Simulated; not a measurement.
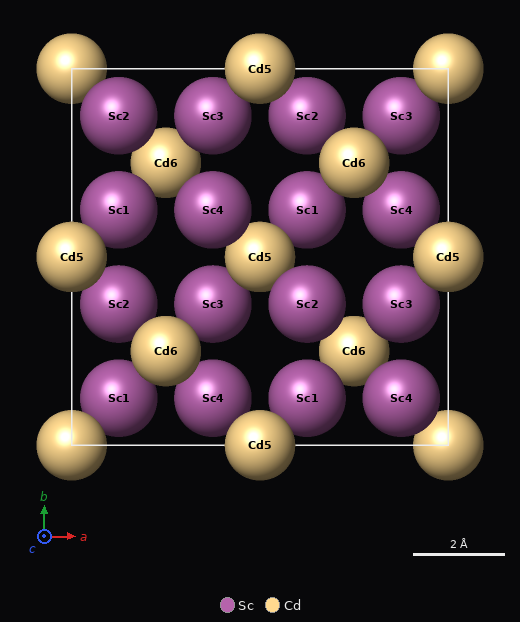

Fig. 1: The starting structure (spheres-only view of the cell 4 times as large as that of the calculation, set on its symmetry axes, along the c axis; atoms are numbered from 1 in the order of the input).

**Geometry relaxation of Sc₂Cd**

Sc₂Cd (6 atoms in the cell), computed with DFT, PBE, plane waves, PAW, no spin polarisation.

The structure was made by swapping elements on the sites of another compound; it need not be a known phase. Figures and captions count atoms from 1; the log counts them from 0 in places.

## Input
```yaml
crystal:
  lattice:
    - [0.0, 4.1734548415, 4.1734548415]
    - [4.1734548415, 0.0, 4.1734548415]
    - [4.1734548415, 4.1734548415, 0.0]
  atoms:
    - { symbol: Sc, position: [0.125, 0.125, 0.125] }
    - { symbol: Sc, position: [0.625, 0.125, 0.125] }
    - { symbol: Sc, position: [0.125, 0.125, 0.625] }
    - { symbol: Sc, position: [0.125, 0.625, 0.125] }
    - { symbol: Cd, position: [0.5, 0.5, 0.5] }
    - { symbol: Cd, position: [0.75, 0.75, 0.75] }
basis:
  ecutwfc: 420
  ecutrho_ratio: 4
kpoints:
  mp_grid: { grid: [4, 4, 4] }
hamiltonian:
  xc: pbe
scf:
  occupations: { method: gaussian, width: 0.1 }
  initial_density: { chi_scale: 0.0 }
output:
  forces: true
  eigenvalues: true
  stress: true
relax:
  adjacent_minimum: "off"
  f_tol: 0.01
  max_steps: 80
  cell: { stress_tol: 0.05 }
```

Command:
```bash
dft run input.yaml --threads 1 --pin off --max-ram 2560MiB --backend cpu --events-out ev --progress --plain --runs-dir out
```

## Output
```
The last accepted step is kept in [file] (removed where the run ends without a failure and the disk answers)
Engine: dft, aarch64-unknown-linux-gnu
Pseudopotentials: kind: paw
Pseudopotential: Sc, paw, valence charge 11, recommended cutoff 420 eV (normal), Sc.paw
Pseudopotential: Cd, paw, valence charge 20, recommended cutoff 420 eV (normal), Cd.paw
Functional definition: PBE
  parameter kappa = 0.804
  parameter beta = 0.06672455060314922
  exchange = pbe_x(kappa = kappa, mu = beta*pi^2/3)
  correlation = pbe_c(beta = beta)
Crystal: 6 atoms, lattice volume = 145.384 Å³
Basis set: ecut = 420 eV, 2741 PW (Γ), exchange–correlation on 80×80×80 points (8 copies of the dense FFT grid, shifted against one another)
Bands: 51, of which v1, the nominal top of the filled ones, is band 42 counted from 1 (41 counted from 0)
Symmetry: 48 space group operations
Space group: Fd-3m (ITA 227), of the structure as read, at distance tolerance 5.3e-5 Å
k-points: 8 of 64
Non-local potential: Sc, projectors of the file, l = 0: 3, l = 1: 2, l = 2: 3, l = 3: 1
Non-local potential: Cd, projectors of the file, l = 0: 3, l = 1: 2, l = 2: 2, l = 3: 1
PAW form: soft (Blöchl's): semilocal exchange-correlation on the pseudo side does not see the compensation charge
PAW one-centre angular grid: Sc, 590 points (default); XC on 64 Gauss nodes
PAW one-centre angular grid: Cd, 590 points (default); XC on 64 Gauss nodes
Initial density: superposition of atomic densities (chi_scale 0, normalization cell)
Initial wavefunctions: pseudopotential atomic-orbital guess
Functional: x = pbe(κ = 0.804, μ = 0.2195149727645171), c = pbe(β = 0.06672455060314922)
SCF iter   1: F=—  HF=-25053.377076 eV  |F-HF|=—  |Δ(HF+E_count)|=         —  Δρ=4.78e-2  dr2=9.81e0  ethr=3.10e-3  ⟨swp⟩=4.8  Hψ=1233  notcnv=0
preconditioner: auto → Resta (q_TF=auto, 2.490 Å⁻¹)  ε∞=13.9  [insulator: Δε(μ)=0.139 eV  Ē_g=5.136 eV  σ=0.100 eV  W_gap=0.65  n_scr=26 (ndim 8)  ℏωp=18.5 eV  f_vac=0.000  D(μ)=6.48/eV (n_scr^D=58)  ε∞_Penn≈13.9]
SCF iter   2: F=—  HF=-25051.714631 eV  |F-HF|=—  |Δ(HF+E_count)|=    1.66e0  Δρ=2.38e-2  dr2=2.80e0  ethr=3.10e-3  ⟨swp⟩=2.1  Hψ=674  notcnv=0  defer=13
SCF iter   3: F=—  HF=-25051.056634 eV  |F-HF|=—  |Δ(HF+E_count)|=   6.58e-1  Δρ=5.20e-3  dr2=6.03e-2  ethr=3.10e-3  ⟨swp⟩=2.2  Hψ=596  notcnv=0  defer=14
SCF iter   4: F=—  HF=-25051.042629 eV  |F-HF|=—  |Δ(HF+E_count)|=   1.40e-2  Δρ=1.93e-3  dr2=4.58e-3  ethr=7.18e-5  ⟨swp⟩=2.0  Hψ=608  notcnv=0  defer=14
SCF iter   5: F=—  HF=-25051.042105 eV  |F-HF|=—  |Δ(HF+E_count)|=   5.24e-4  Δρ=3.89e-4  dr2=2.54e-4  ethr=5.45e-6  ⟨swp⟩=3.0  Hψ=725  notcnv=0  defer=14
SCF iter   6: F=—  HF=-25051.042113 eV  |F-HF|=—  |Δ(HF+E_count)|=   7.52e-6  Δρ=6.78e-5  dr2=5.89e-6  ethr=3.03e-7  ⟨swp⟩=2.0  Hψ=458  notcnv=0  defer=14
SCF iter   7: F=—  HF=-25051.042122 eV  |F-HF|=—  |Δ(HF+E_count)|=   9.53e-6  Δρ=1.45e-5  dr2=2.92e-7  ethr=7.01e-9  ⟨swp⟩=2.4  Hψ=552  notcnv=0  defer=14
SCF iter   8: F=-25051.042122 eV  HF=-25051.042122 eV  |F-HF|=5.41e-9  |Δ(HF+E_count)|=   2.03e-8  Δρ=3.08e-6  dr2=1.76e-8  ethr=1.19e-10  ⟨swp⟩=11.2  Hψ=1595  notcnv=0
SCF 1 converged in 8 iterations: F = -25051.042122 eV  dr2 = 1.76e-8
  greatest PAW one-centre occupation: 1.000 electrons in one spin orbital (limit 2), on the Cd atom at site 5 (counted from 0), in its partial waves of l = 0
relax step   1: F+E_penalty+E_count = -25051.04212214 eV  Δ(F+E_penalty+E_count) = +0.000e0 eV  max|allowed force component| = 8.095e-18 eV/Å  Δτ_max = 0.0000 Å  P = -0.396 GPa  Ω = 145.384 Å³  (8 SCF iters, dr2 threshold 1.00e-7 eV, accepted)
Crystal: 6 atoms, lattice volume = 144.047 Å³
Initial density: handed on by an earlier stage of this run
Initial wavefunctions: those handed on with the density
iter 1 solved again at ethr=3.12e-6 eV; its pass at ethr=3.10e-3 eV (dr2=2.62e-3 eV) is discarded
SCF iter   1: F=—  HF=-25051.044896 eV  |F-HF|=—  |Δ(HF+E_count)|=         —  Δρ=7.93e-4  dr2=2.98e-3  ethr=3.12e-6  ⟨swp⟩=2.0  Hψ=1671  notcnv=0
preconditioner: auto → Kerker (q_TF=auto, 2.494 Å⁻¹)  [metal: Δε(μ)=0.058 eV  Ē_g=6.494 eV  σ=0.100 eV  W_gap=0.30  n_scr=26 (ndim 8)  ℏωp=18.6 eV  f_vac=0.000  D(μ)=7.16/eV (n_scr^D=58)]
SCF iter   2: F=—  HF=-25051.044444 eV  |F-HF|=—  |Δ(HF+E_count)|=   4.52e-4  Δρ=3.84e-4  dr2=9.68e-4  ethr=3.12e-6  ⟨swp⟩=1.5  Hψ=419  notcnv=0
SCF iter   3: F=—  HF=-25051.044229 eV  |F-HF|=—  |Δ(HF+E_count)|=   2.15e-4  Δρ=1.01e-4  dr2=5.01e-5  ethr=1.15e-6  ⟨swp⟩=2.0  Hψ=473  notcnv=0
SCF iter   4: F=—  HF=-25051.044228 eV  |F-HF|=—  |Δ(HF+E_count)|=   1.27e-6  Δρ=3.98e-5  dr2=2.24e-6  ethr=5.96e-8  ⟨swp⟩=2.0  Hψ=555  notcnv=0
iter 5 did not close the SCF: its close was put off for the readings that it lacked (scf_convergence_deferred on its scf_iter line)
SCF iter   5: F=-25051.044228 eV  HF=-25051.044228 eV  |F-HF|=4.11e-8  |Δ(HF+E_count)|=   4.89e-7  Δρ=9.83e-6  dr2=1.88e-7  ethr=2.66e-9  ⟨swp⟩=2.0  Hψ=714  notcnv=0
SCF iter   6: F=-25051.044228 eV  HF=-25051.044228 eV  |F-HF|=1.88e-9  |Δ(HF+E_count)|=   1.37e-8  Δρ=2.75e-6  dr2=1.03e-8  ethr=2.24e-10  ⟨swp⟩=2.0  Hψ=1419  notcnv=0
SCF 2 converged in 6 iterations: F = -25051.044228 eV  dr2 = 1.03e-8
relax step   2: F+E_penalty+E_count = -25051.04422758 eV  Δ(F+E_penalty+E_count) = -2.105e-3 eV  max|allowed force component| = 1.889e-17 eV/Å  Δτ_max = 0.0000 Å  P = -0.031 GPa  Ω = 144.047 Å³  energy of the carried Pulay correction = +3.098e-4 eV  (6 SCF iters, dr2 threshold 3.91e-7 eV, accepted)
Initial wavefunctions: pseudopotential atomic-orbital guess (no wavefunctions were taken with the density)
iter 1 solved again at ethr=2.62e-7 eV; its pass at ethr=3.10e-3 eV (dr2=2.20e-4 eV) is discarded
SCF iter   1: F=—  HF=-25051.043874 eV  |F-HF|=—  |Δ(HF+E_count)|=         —  Δρ=2.08e-5  dr2=1.04e-7  ethr=2.62e-7  ⟨swp⟩=2.9  Hψ=2203  notcnv=0
eigensolver tolerance schedule: the retry pair's looser diagonalisation over-reported the residual by 2106.59 of it (diagonalisation noise at 0.22 of the residual, at the tolerance the schedule requests for it); recorded, not acted on — ethr = c·dr2/N_el stays at c = 1.0e-1
preconditioner: auto → Kerker (q_TF=auto, 2.494 Å⁻¹)  [metal: Δε(μ)=0.037 eV  Ē_g=6.506 eV  σ=0.100 eV  W_gap=0.20  n_scr=26 (ndim 8)  ℏωp=18.6 eV  f_vac=0.000  D(μ)=7.12/eV (n_scr^D=58)]
SCF iter   2: F=—  HF=-25051.043877 eV  |F-HF|=—  |Δ(HF+E_count)|=   2.92e-6  Δρ=1.05e-5  dr2=3.14e-8  ethr=1.24e-10  ⟨swp⟩=2.1  Hψ=732  notcnv=0
SCF iter   3: F=—  HF=-25051.043877 eV  |F-HF|=—  |Δ(HF+E_count)|=   2.37e-8  Δρ=2.46e-6  dr2=2.75e-9  ethr=3.74e-11  ⟨swp⟩=2.1  Hψ=542  notcnv=0
SCF iter   4: F=—  HF=-25051.043877 eV  |F-HF|=—  |Δ(HF+E_count)|=   1.11e-9  Δρ=3.42e-7  dr2=2.37e-10  ethr=3.28e-12  ⟨swp⟩=2.0  Hψ=531  notcnv=0
iter 5 did not close the SCF: its close was put off for the readings that it lacked (scf_convergence_deferred on its scf_iter line)
SCF iter   5: F=-25051.043877 eV  HF=-25051.043877 eV  |F-HF|=0.00e0  |Δ(HF+E_count)|=  1.09e-11  Δρ=1.05e-7  dr2=2.51e-11  ethr=1.00e-12  ⟨swp⟩=1.0  Hψ=408  notcnv=0
SCF iter   6: F=-25051.043877 eV  HF=-25051.043877 eV  |F-HF|=0.00e0  |Δ(HF+E_count)|=    0.00e0  Δρ=2.48e-8  dr2=8.38e-13  ethr=1.00e-12  ⟨swp⟩=2.8  Hψ=1241  notcnv=0
SCF 3 converged in 6 iterations: F = -25051.043877 eV  dr2 = 8.38e-13
relax step   3: F+E_penalty+E_count = -25051.04387688 eV  Δ(F+E_penalty+E_count) = +3.507e-4 eV  max|allowed force component| = 9.059e-18 eV/Å  Δτ_max = 0.0000 Å  P = -0.031 GPa  Ω = 144.047 Å³  stress off target by 3.07e-2 GPa  SCF on the basis re-selected at this cell (its energy is not comparable with the rows above)  (6 SCF iters)
```

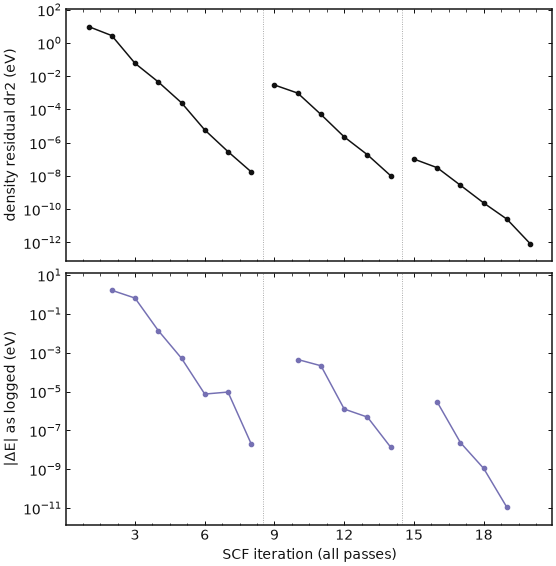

Fig. 2: Convergence of the self-consistent field: density residual dr2 and size of the energy change against the SCF iteration. The dotted lines part the SCF passes of the relaxation: geometry steps, rejected trials and re-solves on a re-selected basis. The passes take 8, 6 and 6 iterations.

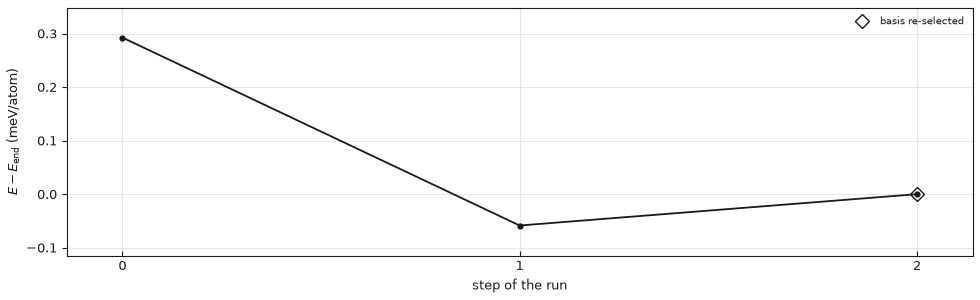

Fig. 3: Progress of the relaxation, step by step (the first geometry is step 0 here and step 1 in the log). No atom moves by more than 0.005 Å relative to the cell. After 1 geometry step the energy has fallen by 0.4 meV per atom. All forces vanish by symmetry, so only the cell relaxes. Pressure: −0.40 GPa at the start and −0.03 GPa at the end. A last SCF at the same geometry on a re-selected plane-wave basis shifts the energy by +0.1 meV per atom.

```
basis re-selected at this cell: Δ(F+E_penalty+E_count) = +3.507e-4 eV, ΔP = +0.000 GPa vs the last step (what re-selecting the basis moved, of the pressure what is left beyond the Pulay correction that the steps carried, after the strain that the cell walked since its last selection, with what the two solves' SCF thresholds leave and, on support functions, any second-order correction that the steps lacked; it is no measure of the basis error at this ecutwfc). This SCF's stress stands 3.07e-2 GPa from its target on what of the cell is left free (relax.cell.stress_tol is 5.00e-2 GPa) and its largest allowed force component is 9.06e-18 eV/Å (relax.f_tol is 1.00e-2 eV/Å): within both
SCF converged after 6 iterations
Free energy (F): -25051.043877 eV
Harris-Foulkes:  -25051.043877 eV  (|F-HF|=0.00e0)
Internal energy: -25051.008271 eV  (E = F + TS)
E sigma→0 (E₀):  -25051.026074 eV
Entropy (-TS):   -0.035606 eV (-5.934 meV/atom)
Fermi energy:    10.673065 eV
--- Per-component energies (eV) ---
  E_band       = -1540.212553
  E_kinetic    = 2054.743226
  E_local      = -10165.187489  (includes V_loc(G=0)·N_el)
  E_nonlocal   = 402.947117
  E_hartree    = 4335.608069
  E_xc         = -771.031973
  E_vxc        = -960.244630  (∫ρ·V_xc dr)
  E_paw        = -11987.893609  (= ΣΔE_a)
  E_vpaw       = -1543.687058  (= ΣTr[D̂ρ^β])
  E_aug_tail   = 0.000072  (compensation charges beyond the density's cutoff)
  E_ewald      = -8920.193684
  E_smearing   = -0.035606  (= −TS)
  E_closure    = -0.000000  (closes the sum)
  Σ components = -25051.043877   (vs F -25051.043877, Δ=0.00e0)
--- Forces (eV/Å), atoms counted from 1 ---
  atom   1  Sc     0.00000000    -0.00000000    -0.00000000
  atom   2  Sc     0.00000000    -0.00000000     0.00000000
  atom   3  Sc     0.00000000    -0.00000000    -0.00000000
  atom   4  Sc     0.00000000    -0.00000000     0.00000000
  atom   5  Cd    -0.00000000    -0.00000000    -0.00000000
  atom   6  Cd     0.00000000     0.00000000    -0.00000000
  max |Σ_I F_I| component: 3.47e-18 eV/Å
--- Stress (GPa, compression-positive) ---
       -0.030696      -0.000000      -0.000000
       -0.000000      -0.030696      -0.000000
       -0.000000      -0.000000      -0.030696
  P = ⅓ Tr σ = -0.0307 GPa (-0.307 kbar)
--- Band table (eV; the first three rows and the last of 8) ---
  k-point 0: bands = ["-91.7240", "-91.7239", "-52.7660", "-52.7660", "-52.7660", "-52.7646", "-52.7646", "-52.7646", "-38.8762", "-38.7410", "-38.7410", "-38.7410", "-17.9439", "-17.6883", "-17.6883", "-17.6883", "-17.6048", "-17.6048", "-17.3107", "-17.3107", "-17.3107", "-17.0751", "-17.0751", "-17.0751", "2.3187", "2.3187", "2.3433", "2.3433", "2.3433", "2.5162", "2.5162", "2.5162", "2.5177", "2.5177", "4.3456", "8.1568", "9.3236", "9.3236", "9.3236", "9.8887", "9.8887", "9.8887", "10.3590", "11.0472", "11.0472", "11.6706", "11.6706", "11.6706", "13.5344", "13.5563", "13.5563"]
  k-point 1: bands = ["-91.7240", "-91.7239", "-52.7660", "-52.7660", "-52.7659", "-52.7647", "-52.7646", "-52.7646", "-38.8622", "-38.7554", "-38.7410", "-38.7410", "-17.8737", "-17.6613", "-17.6613", "-17.6581", "-17.5801", "-17.5801", "-17.3533", "-17.3533", "-17.3107", "-17.1858", "-17.0872", "-17.0872", "2.3052", "2.3052", "2.3483", "2.3629", "2.3629", "2.4850", "2.4850", "2.4991", "2.5424", "2.5424", "4.8007", "7.9235", "8.4629", "9.5379", "9.5379", "9.6020", "9.9965", "9.9965", "11.0274", "11.0274", "11.1043", "11.6331", "11.6434", "11.6434", "12.8862", "12.9592", "12.9592"]
  k-point 2: bands = ["-91.7240", "-91.7239", "-52.7661", "-52.7661", "-52.7658", "-52.7648", "-52.7645", "-52.7645", "-38.8427", "-38.7753", "-38.7411", "-38.7411", "-17.8116", "-17.6460", "-17.6460", "-17.5404", "-17.4919", "-17.4919", "-17.4494", "-17.4494", "-17.3758", "-17.3106", "-17.0974", "-17.0974", "2.3302", "2.3302", "2.3342", "2.3362", "2.3362", "2.4827", "2.4827", "2.4997", "2.5456", "2.5456", "5.8484", "6.4338", "8.4940", "9.8703", "9.8710", "9.8710", "10.0799", "10.0799", "10.7541", "10.9171", "10.9171", "11.3949", "11.8769", "11.8769", "12.1100", "12.1100", "13.4475"]
  k-point 7: bands = ["-91.7240", "-91.7240", "-52.7662", "-52.7662", "-52.7653", "-52.7653", "-52.7645", "-52.7645", "-38.8091", "-38.8091", "-38.7411", "-38.7411", "-17.6520", "-17.6520", "-17.6080", "-17.6080", "-17.4824", "-17.4824", "-17.4659", "-17.4659", "-17.3617", "-17.3617", "-17.1391", "-17.1391", "2.2884", "2.2884", "2.3813", "2.3813", "2.4090", "2.4090", "2.4499", "2.4499", "2.5808", "2.5808", "6.6590", "6.6590", "8.0001", "8.0001", "10.1813", "10.1813", "10.3269", "10.3269", "10.9193", "10.9193", "11.2767", "11.2767", "11.6029", "11.6029", "12.3597", "12.3597", "12.8069"]
--- Relaxed structure (2 steps of the walk, 2 accepted, 1 SCFs on fresh bases) ---
  F+E_penalty+E_count = -25051.04387688 eV   max|allowed force component| = 9.059e-18 eV/Å   (the final SCF, on the basis selected at the relaxed cell)
  cell:  # Å, volume = 144.0469 Å³
    - [-2.0699948883638337e-35, 4.1606190605711, 4.1606190605711]
    - [4.1606190605711, -5.09537203289559e-35, 4.1606190605711]
    - [4.1606190605711, 4.1606190605711, -2.0699948883638337e-35]
  atoms:
    - { symbol: Sc, position: [0.125, 0.125, 0.125] }
    - { symbol: Sc, position: [0.625, 0.125, 0.125] }
    - { symbol: Sc, position: [0.125, 0.125, 0.625] }
    - { symbol: Sc, position: [0.125, 0.625, 0.125] }
    - { symbol: Cd, position: [0.5, 0.5, 0.5] }
    - { symbol: Cd, position: [0.75, 0.75, 0.75] }
```

## Trajectory as extended XYZ (Å, eV, eV/Å), 3 frames, from step=1 to step=3
```
6
Lattice="0.0000 4.1735 4.1735 4.1735 0.0000 4.1735 4.1735 4.1735 0.0000" Properties=species:S:1:pos:R:3:forces:R:3 step=1 energy=-25051.04212 pressure_GPa=-0.40
Sc    1.0434    1.0434    1.0434    0.0000   0.0000   0.0000
Sc    1.0434    3.1301    3.1301    0.0000   0.0000   0.0000
Sc    3.1301    3.1301    1.0434    0.0000   0.0000   0.0000
Sc    3.1301    1.0434    3.1301    0.0000   0.0000   0.0000
Cd    4.1735    4.1735    4.1735    0.0000   0.0000   0.0000
Cd    6.2602    6.2602    6.2602    0.0000   0.0000   0.0000
6
Lattice="0.0000 4.1606 4.1606 4.1606 0.0000 4.1606 4.1606 4.1606 0.0000" Properties=species:S:1:pos:R:3:forces:R:3 step=2 energy=-25051.04423 pressure_GPa=-0.03
Sc    1.0402    1.0402    1.0402    0.0000   0.0000   0.0000
Sc    1.0402    3.1205    3.1205    0.0000   0.0000   0.0000
Sc    3.1205    3.1205    1.0402    0.0000   0.0000   0.0000
Sc    3.1205    1.0402    3.1205    0.0000   0.0000   0.0000
Cd    4.1606    4.1606    4.1606    0.0000   0.0000   0.0000
Cd    6.2409    6.2409    6.2409    0.0000   0.0000   0.0000
6
Lattice="0.0000 4.1606 4.1606 4.1606 0.0000 4.1606 4.1606 4.1606 0.0000" Properties=species:S:1:pos:R:3:forces:R:3 step=3 energy=-25051.04388 pressure_GPa=-0.03
Sc    1.0402    1.0402    1.0402    0.0000   0.0000   0.0000
Sc    1.0402    3.1205    3.1205    0.0000   0.0000   0.0000
Sc    3.1205    3.1205    1.0402    0.0000   0.0000   0.0000
Sc    3.1205    1.0402    3.1205    0.0000   0.0000   0.0000
Cd    4.1606    4.1606    4.1606    0.0000   0.0000   0.0000
Cd    6.2409    6.2409    6.2409    0.0000   0.0000   0.0000
```

## Results in brief

```json
{"quantity": "outcome", "value": "converged"}
{"quantity": "space group (tolerance 0.01 Å)", "value": "Fd-3m (227)"}
{"quantity": "electrons treated", "value": "84"}
{"quantity": "free energy", "value": "−25051.0439 eV"}
{"quantity": "Fermi energy", "value": "10.673 eV"}
{"quantity": "gap on the k-point mesh", "value": "none (metallic)"}
{"quantity": "pressure", "value": "−0.03 GPa"}
{"quantity": "final volume", "value": "144.05 Å³"}
{"quantity": "largest force (length of the vector) at the end", "value": "under 0.001 eV/Å"}
{"quantity": "final cell", "value": "a = 5.884 Å, b = 5.884 Å, c = 5.884 Å, α = 60.00°, β = 60.00°, γ = 60.00°"}
{"quantity": "hardware", "value": "1 thread of Arm Neoverse V1, 112 GiB of memory available, shared host"}
{"quantity": "wall time", "value": "15 s"}
{"quantity": "peak memory", "value": "0.39 GiB"}
```

## Remarks

Settings chosen away from the usual ones: basis.ecutrho_ratio set to 4; scf.initial_density.chi_scale set to 0.0; kpoints.mp_grid.grid set to [4, 4, 4] (from [8, 8, 8]). These settings are looser than, or depart from, a standard set-up, so the numbers are not reference values for this system.
